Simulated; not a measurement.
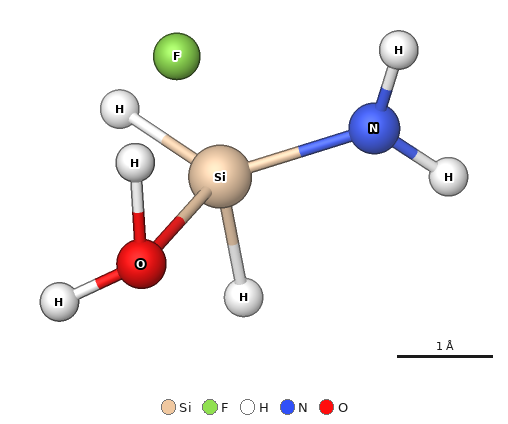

The structure (ball-and-stick view, seen at a tilt).

## Run report: SiNH$_{6}$OF, phonon calculation

System: SiNH$_{6}$OF.
Method: RKS PBE/def2-SVP.

It belongs to a series of runs on one base structure; here: vibrations at the highest image of the band.

## Input file
```yaml
crystal:
  periodic: [false, false, false]
  atoms:
    - { symbol: Si, position_ang: [-0.515102, -0.081225, -0.074169] }
    - { symbol: F, position_ang: [1.149625, -1.087098, -0.473619] }
    - { symbol: H, position_ang: [-1.211294, -1.114154, -0.914859] }
    - { symbol: H, position_ang: [-1.549824, 1.027461, 0.048868] }
    - { symbol: "N", position_ang: [-0.091675, -0.238689, 1.578349] }
    - { symbol: H, position_ang: [1.232005, -0.014198, -1.119421] }
    - { symbol: O, position_ang: [0.632557, 0.945773, -1.18489] }
    - { symbol: H, position_ang: [0.631459, -0.879056, 1.905764] }
    - { symbol: H, position_ang: [-0.549495, 0.307045, 2.307002] }
    - { symbol: H, position_ang: [0.271643, 1.13404, -2.072926] }
basis:
  gaussian: { orbitals: def2-SVP }
hamiltonian:
  xc: pbe
phonons: {}
```

Run on 2 threads of Intel Xeon @ 2.50GHz (Skylake/Cascade Lake), 16 GiB of memory available, shared host.

Launched with:
```bash
dft run input.yaml --threads 2 --pin off --max-ram 3072MiB --backend cpu --events-out ev --progress --plain --runs-dir out
```

## The program's output
```
Engine: dft, x86_64-unknown-linux-gnu
Functional definition: PBE
  parameter kappa = 0.804
  parameter beta = 0.06672455060314922
  exchange = pbe_x(kappa = kappa, mu = beta*pi^2/3)
  correlation = pbe_c(beta = beta)
1007 factors; their error is unknown
mean field evaluation 1: about -14201.5421 eV, gradient 7.7e1 eV
mean field evaluation 2: about -14167.6385 eV, gradient 1.4e2 eV
mean field evaluation 4: about -14212.1729 eV, gradient 1.2e1 eV
mean field evaluation 8: about -14212.4102 eV, gradient 2.8e-1 eV
mean field evaluation 16: about -14212.3506 eV, gradient 4.3e-5 eV
mean field -14212.35064359 eV, -522.2942526748 hartree, gradient 4.3e-5 eV, S^2 0.000000; 0 other end points of the search recorded, 0 dependent functions left out
the calculation of the forces begins
reference -14212.35067746 eV, -522.2942539194 hartree; 22, 22 occupied and 68, 68 virtual orbitals, 1007 factors
these checks for a lower state are left out or cut short: stability, starts, cluster_reference, orbital_swaps, neighbouring_geometries, increment
1007 factors; their error is unknown
mean field -14212.35055771 eV, -522.2942495185 hartree, gradient 8.1e-7 eV, S^2 0.000000; 0 other end points of the search recorded, 0 dependent functions left out
[... from here on the field's lines of each further geometry are left out, up to the last ...]
the calculation of the forces begins
reference -14212.35055154 eV, -522.2942492920 hartree; 22, 22 occupied and 68, 68 virtual orbitals, 1007 factors
these checks for a lower state are left out or cut short: stability, starts, cluster_reference, orbital_swaps, neighbouring_geometries, increment
1007 factors; their error is unknown
mean field -14212.35051932 eV, -522.2942481078 hartree, gradient 1.8e-6 eV, S^2 0.000000; 0 other end points of the search recorded, 0 dependent functions left out
the calculation of the forces begins
reference -14212.35055320 eV, -522.2942493527 hartree; 22, 22 occupied and 68, 68 virtual orbitals, 1007 factors
WARN: phonons: modes at or below zero, which the zero-point energy, F, S and C_V leave out: 1, the lowest at -416.32 cm⁻¹. A minimum has none, and a first-order saddle one
Total energy: -14212.35067746 eV, -522.2942539194 hartree
Atom 0 at    -0.515102    -0.081225    -0.074169 Å, force    -0.000015    -0.000395    -0.000484 eV/Å
Atom 1 at     1.149625    -1.087098    -0.473619 Å, force    -0.000129    -0.000110     0.000154 eV/Å
Atom 2 at    -1.211294    -1.114154    -0.914859 Å, force    -0.000012    -0.000134    -0.000179 eV/Å
Atom 3 at    -1.549824     1.027461     0.048868 Å, force    -0.000122     0.000132    -0.000016 eV/Å
Atom 4 at    -0.091675    -0.238689     1.578349 Å, force    -0.000557     0.000737    -0.000712 eV/Å
Atom 5 at     1.232005    -0.014198    -1.119421 Å, force     0.000143    -0.000247    -0.000167 eV/Å
Atom 6 at     0.632557     0.945773    -1.184890 Å, force     0.000268     0.000824     0.000184 eV/Å
Atom 7 at     0.631459    -0.879056     1.905764 Å, force     0.000578    -0.000530     0.000193 eV/Å
Atom 8 at    -0.549495     0.307045     2.307002 Å, force     0.000000     0.000054     0.001113 eV/Å
Atom 9 at     0.271643     1.134040    -2.072926 Å, force    -0.000154    -0.000332    -0.000086 eV/Å
Dipole moment:     0.016375     0.245703    -0.137314 e Å
Vibrations: -416.32 163.61 245.11 285.36 405.59 484.94 509.51 636.42 647.21 704.71 731.71 776.43 878.56 962.39 1023.93 1176.60 1295.79 1457.60 1977.24 2072.57 2152.86 3522.91 3642.45 3709.93 cm⁻¹, zero-point energy 1.826499 eV
```

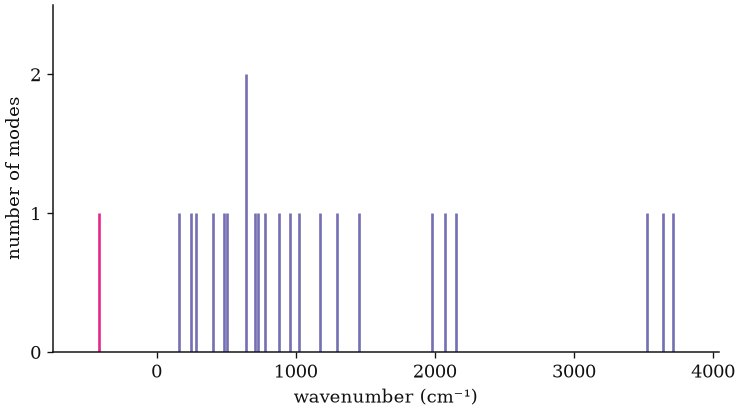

Harmonic vibrational wavenumbers from the force constants; neighbouring modes closer than 19 cm⁻¹ are counted in one stick, and imaginary ones are drawn at negative wavenumbers. 24 modes from 416i to 3710 cm⁻¹, 1 imaginary beyond 8i (416i cm⁻¹): a first-order saddle point, if the geometry is stationary.

## Key numbers

- outcome: converged
- total energy: −14212.3507 eV
- mean-field energy: −14212.3507 eV
- largest force (length of the vector): 0.001 eV/Å
- wall time: 51 s (CPU time 97 s)
- peak memory: 0.14 GiB
